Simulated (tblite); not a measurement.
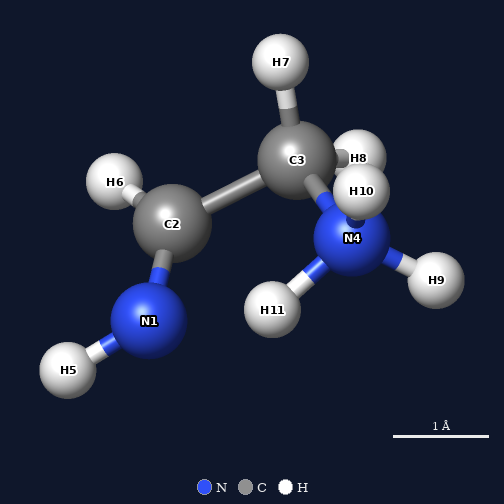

**Figure 1.** The input geometry (ball-and-stick view, seen at a tilt; atoms are numbered from 1 in the order of the input).

Run report: C$_{2}$H$_{7}$N$_{2}$ (charge +1), energy and gradient calculation

- system: C$_{2}$H$_{7}$N$_{2}$, charge +1, multiplicity 3
- method: GFN1-xTB, R-SCC (tblite 0.8.0)

The geometry is that of the parent species in another charge or spin state. The geometry comes from this level: GFN2-xTB.

### The input (job.py)
```python
# GFN1-xTB energy and gradient
import json
import numpy as np
from tblite.interface import Calculator
from tblite.interface import symbols_to_numbers

symbols = list(map(str, np.loadtxt("geom.xyz", skiprows=2, usecols=0, dtype=str, ndmin=1)))
numbers = np.array(symbols_to_numbers(symbols))
positions = np.loadtxt("geom.xyz", skiprows=2, usecols=(1, 2, 3), ndmin=2) / 0.52917721

tb = Calculator("GFN1-xTB", numbers, positions, charge=1, uhf=2)
tb.set("verbosity", 0)
tb.set("accuracy", 0.1)
sp = tb.singlepoint()

print(f"Total energy: {sp.get('energy') * 2625.4996:.8f} kJ/mol")
eps = np.atleast_2d(sp.get("orbital-energies")) * 27.211386
occ = np.atleast_2d(sp.get("orbital-occupations"))
filled = occ.sum(axis=0) if eps.shape[0] == 1 else occ[0]
homo = np.nonzero(filled > 0.5)[0].max()
print(f"HOMO {eps[0, homo]:.4f} eV")
if homo + 1 < eps.shape[1]:
    print(f"LUMO {eps[0, homo + 1]:.4f} eV, gap {eps[0, homo + 1] - eps[0, homo]:.4f} eV")
mu = sp.get("dipole") * 2.541746
print(f"dipole: {np.linalg.norm(mu):.4f} D, components " + " ".join(f"{c:.4f}" for c in mu))
q = sp.get("charges")
g = sp.get("gradient")
print("atom     charge      dE/dx        dE/dy        dE/dz   (Eh/bohr)")
for i, s in enumerate(symbols):
    print(f"{s:<2}{i + 1:<3} {q[i]:9.4f} {g[i, 0]:12.7f} {g[i, 1]:12.7f} {g[i, 2]:12.7f}")
print(f"gradient norm {np.linalg.norm(g):.6f} Eh/bohr")
out = {k: np.asarray(sp.get(k)).tolist() for k in ("energy", "gradient", "charges", "dipole", "orbital-energies", "orbital-occupations")}
out.update(symbols=symbols, positions=(positions * 0.529177210903).tolist())
json.dump(out, open("results.json", "w"))
```

### File geom.xyz
```
11

N     -1.326940     0.755510     0.119530
C     -0.211900     1.051770    -0.374770
C      0.823580    -0.040420    -0.258810
N      0.138840    -1.147390     0.441340
H     -2.092090     1.417390     0.094900
H      0.075280     1.979070    -0.859020
H      1.690530     0.323080     0.296560
H      1.166590    -0.334530    -1.252920
H      0.056600    -2.002370    -0.109400
H      0.535810    -1.371340     1.354380
H     -0.856310    -0.630760     0.548210
```

Run on 1 thread of Intel Xeon @ 2.50GHz (Skylake/Cascade Lake), 189 GiB of memory available, shared host.

Command:
```bash
python job.py
```

### What the program printed
```
Total energy: -36116.32914749 kJ/mol
HOMO -12.3761 eV
LUMO -10.2212 eV, gap 2.1549 eV
dipole: 2.5861 D, components -0.3439 -2.3108 1.1088
atom     charge      dE/dx        dE/dy        dE/dz   (Eh/bohr)
N 1     -0.3169    0.1139413   -0.0038148   -0.0361105
C 2     -0.0175   -0.1211630   -0.0043811    0.0418754
C 3      0.0794   -0.0105569   -0.0183498    0.0115036
N 4     -0.2438    0.0248922   -0.0060560   -0.0059609
H 5      0.3076    0.0107101    0.0125306   -0.0088528
H 6      0.1535    0.0061960   -0.0035144   -0.0006003
H 7      0.0819   -0.0043124    0.0057162   -0.0046483
H 8      0.0819   -0.0024814    0.0081983    0.0009805
H 9      0.2874    0.0004263   -0.0041693   -0.0001904
H 10     0.2873    0.0013034   -0.0028649    0.0027815
H 11     0.2992   -0.0189558    0.0167051   -0.0007778
gradient norm 0.182344 Eh/bohr
```

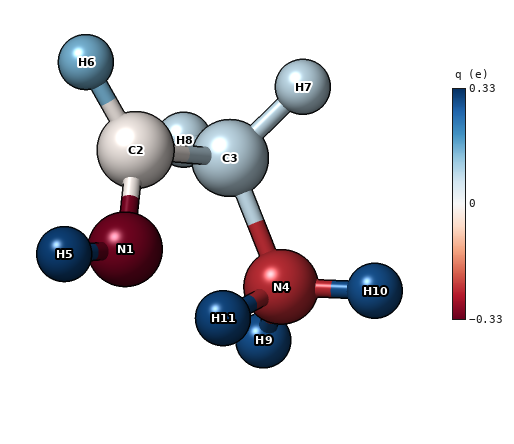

**Figure 2.** Mulliken charges, as the colour of each atom (ball-and-stick view, seen at a tilt; atoms are numbered from 1 in the order of the input). By element: N −0.32 to −0.24, C −0.02 to +0.08 and H +0.08 to +0.31 e.

### Results in brief

```json
{"quantity": "outcome", "value": "converged"}
{"quantity": "total energy", "value": "−13.755983 hartree"}
{"quantity": "basis functions", "value": "30"}
{"quantity": "largest force", "value": "6.596 eV/Å"}
{"quantity": "peak memory", "value": "0.067 GiB"}
```

### Remarks

The record of the run, not the program, notes: no spin polarisation.

The tblite run behind this (11 atoms in its input) took 0.24 s on one thread of Intel Xeon at 2.5 GHz (Skylake/Cascade Lake). The machine was shared, so the time is rough.
